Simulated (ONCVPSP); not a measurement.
# Pseudopotential generation for Zr

System: zirconium (Zr, Z = 40), core [Ar] 3d10, reference valence 4s2 4p6 4d2.5 5s1.5, valence charge 12.
Method: ONCV potential, PBE, scalar-relativistic, made with ONCVPSP 4.0.1.

**Input file**
```
# ATOM AND REFERENCE CONFIGURATION
# atsym  z   nc   nv     iexc    psfile
  Zr 40.00    6    4        4      upf
#
#   n    l    f
    1    0    2.00
    2    0    2.00
    2    1    6.00
    3    0    2.00
    3    1    6.00
    3    2   10.00
    4    0    2.00
    4    1    6.00
    4    2    2.50
    5    0    1.50
#
# PSEUDOPOTENTIAL AND OPTIMIZATION
# lmax
    2
#
#   l,   rc,      ep,       ncon, nbas, qcut
    0    0.50    0.00    4    8   27.70
    1    2.15    0.00    3    8    7.30
    2    2.05    0.00    4    6    3.90
#
# LOCAL POTENTIAL
# lloc, lpopt,  rc(5),   dvloc0
    4    4    0.40    0.00
#
# VANDERBILT-KLEINMAN-BYLANDER PROJECTORs
# l, nproj, debl
    0    2    0.50
    1    1    1.80
    2    1    3.70
#
# MODEL CORE CHARGE
# icmod, fcfact, rcfact
    1    0.45    0.00
#
# LOG DERIVATIVE ANALYSIS
# epsh1, epsh2, depsh
   -3.00    5.00    0.02
#
# OUTPUT GRID
# rlmax, drl
    6.00    0.01
#
# TEST CONFIGURATIONS
# ncnf
    4
# nvcnf
#   n    l    f
    4
    4    0    2.00
    4    1    6.00
    4    2    2.00
    5    0    2.00
#
    4
    4    0    2.00
    4    1    6.00
    4    2    2.00
    5    0    1.00
#
    4
    4    0    2.00
    4    1    6.00
    4    2    2.00
    5    0    0.00
#
    4
    4    0    1.00
    4    1    6.00
    4    2    2.00
    5    0    2.00
#
```

Hardware: 1 CPU thread, shared host.

Run as:
```bash
oncvpsp.x < Zr.dat > Zr.out
```

**The program's output (extracts)**
```
ONCVPSP  (Optimized Norm-Conservinng Vanderbilt PSeudopotential)
scalar-relativistic version 4.0.1

#   n    l    f        energy (Ha)
    1    0    2.00    -6.5502040E+02
    2    0    2.00    -9.0720101E+01
    2    1    6.00    -8.0893987E+01
    3    0    2.00    -1.4830864E+01
    3    1    6.00    -1.1629507E+01
    3    2   10.00    -6.3759038E+00
    4    0    2.00    -1.9617979E+00
    4    1    6.00    -1.1543883E+00
    4    2    2.50    -1.0694613E-01
    5    0    1.50    -1.5134645E-01

Reference configufation results
  iterations    23
  all-electron total energy (Ha)   -3.59851209D+03

Begin loop to  construct optimized pseudo wave functions
and semi-local pseudopoentials for all angular momenta

Calculating optimized projector #   1

 for l=   0

    Fraction of norm inside rc  0.065331
    Optimizing pswf for qcut=  27.71 a_B^-1,  ecut= 384.03 Ha
    Residual kinetic energy error=  6.77D-08 Ha
 ERROR pspot:  first pseudo wave function has node,          program will stop
 ERROR pspot: try changing psp parameters for this l
```

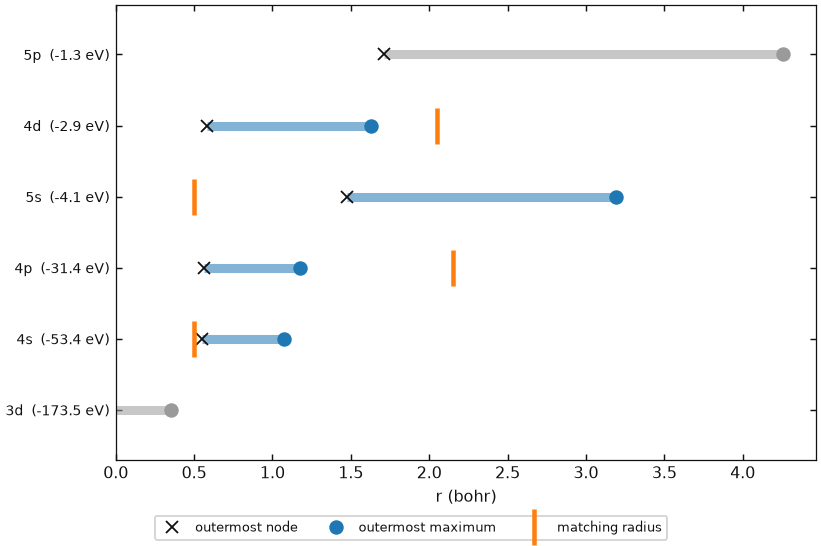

Fig. 1: Outer shells of the all-electron reference atom: each bar runs from the outermost node (or the nucleus) to the outermost maximum of u(r); the tick is the radius chosen for the pseudo-wave. Shells without a tick have no pseudo-wave of their own. Levels, nodes and maxima are from ld1.x, scalar-relativistic.

- Radii against the shells: 4s: 0.50 bohr, inside the outermost node; 4p: 2.15 bohr, outside the maximum; 5s: 0.50 bohr, inside the outermost node; 4d: 2.05 bohr, outside the maximum.

**Outcome**

```tsv
quantity	value
outcome	ended with an error
wall time	1.2 s
```

**What went wrong**

The generator stopped with the message “ERROR pspot: first pseudo wave function has node, program will stop”. In words: the optimised pseudo-wave of the first projector has a node, so the radial equation cannot be inverted for a potential. The 4s radius (0.500 bohr) lies inside the outermost all-electron node (0.550 bohr). It was at work on the s channel when it stopped.
